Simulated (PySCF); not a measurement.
**M06-2X/def2-TZVP run of GeH4 (germane)**

What is the vertical ionisation energy of GeH4 (germane) at M06-2X/def2-TZVP? 

Program for the calculation: PySCF 2.14.0.

3 further runs of the same task are left out: 3 set aside as unsound or not needed. Runs told in other sessions of the task aren't counted.

**1. The structure to begin with**

GeH4 has 5 atoms, charge 0, and is taken as a singlet. SMILES: `[GeH4]`. The shape is that of a PBE0-D4/def2-TZVP optimisation.

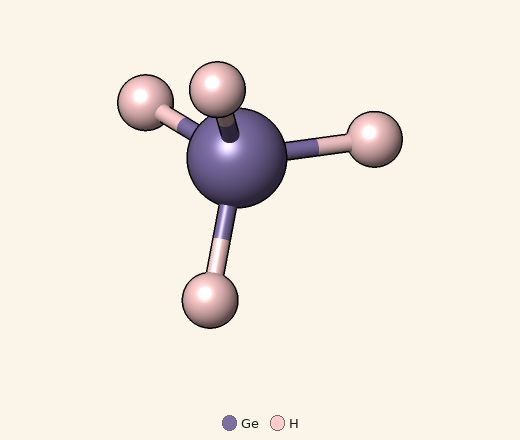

Viewed from a chosen angle; germanium purple, hydrogen pink.

**2. A single-point energy at M06-2X/def2-TZVP**

Input file job.py:

```python
# [GeH4]
from pyscf import gto, dft

mol = gto.M(
    atom='''
Ge       0.000100       0.000100       0.000000
H        1.148100      -0.756300       0.680600
H       -1.238800      -0.030000       0.904200
H       -0.329200      -0.669100      -1.340600
H        0.419800       1.455400      -0.244100
''',
    max_memory=1860,
    verbose=3,
    basis='def2-tzvp',
)

myscf = dft.RKS(mol, xc='m06-2x')
myscf.conv_tol = 1e-10
myscf.grids.level = 5
myscf.kernel()
if not myscf.converged:
    myscf = myscf.newton().run(myscf.mo_coeff, myscf.mo_occ)

energy = myscf.e_tot
print('E(%s) = %.9f' % ('M06-2X', energy))
```

The run is started by

```bash
$ OMP_NUM_THREADS=1 python job.py
```

Log:

```text
converged SCF energy = -2079.37509451297
E(M06-2X) = -2079.375094513
```

Wall time 14 s (1 thread of Arm Neoverse V1, shared host); peak memory 0.37 GiB.

**3. The doublet cation at the same level**

Input file job.py:

```python
from pyscf import gto, dft

system = gto.M(
    atom='''
Ge     0.000189     0.000189     0.000000
H      2.169595    -1.429200     1.286148
H     -2.340993    -0.056692     1.708690
H     -0.622098    -1.264416    -2.533367
H      0.793307     2.750307    -0.461282
''',
    charge=1,
    basis='def2-tzvp',
    spin=1,
    max_memory=1860,
    verbose=3,
    unit='bohr',
)

ks = dft.UKS(system)
ks.xc = 'm06-2x'
ks.conv_tol = 1e-10
ks.grids.level = 5
ks.kernel()
if not ks.converged:
    ks = ks.newton().run(ks.mo_coeff, ks.mo_occ)

e_final = ks.e_tot
print('Final energy', e_final)
```

The run is started by

```bash
$ OMP_NUM_THREADS=1 python job.py
```

Log:

```text
WARN: HOMO -0.368948177538992 >= LUMO -0.368948177538991

converged SCF energy = -2078.9220343355  <S^2> = 0.76754472  2S+1 = 2.0174684
Final energy -2078.922034335502
```

Wall time 86 s (1 thread of Arm Neoverse V1, shared host); peak memory 0.42 GiB.

**4. Results**

Level: M06-2X/def2-TZVP.

| quantity | value |
| --- | --- |
| singlet GeH4: total energy | -2079.37509 Eh |
| singlet GeH4: dipole moment | 0.00 D |
| singlet GeH4: HOMO energy | -10.83 eV |
| singlet GeH4: LUMO energy | 2.14 eV |
| singlet GeH4: HOMO–LUMO gap | 12.97 eV |
| doublet cation: total energy | -2078.92203 Eh |
| doublet cation: HOMO energy (highest over α and β) | -17.55 eV |
| doublet cation: LUMO energy (lowest over α and β) | -13.88 eV |
| doublet cation: ⟨S²⟩ | 0.768 |
| vertical ionisation energy (to the doublet cation) | 12.328 eV |

In words: The vertical ionisation energy comes to 12.33 eV (1190 kJ/mol). −ε(HOMO) before ionisation, 10.83 eV, is 1.50 eV below this ionisation energy.
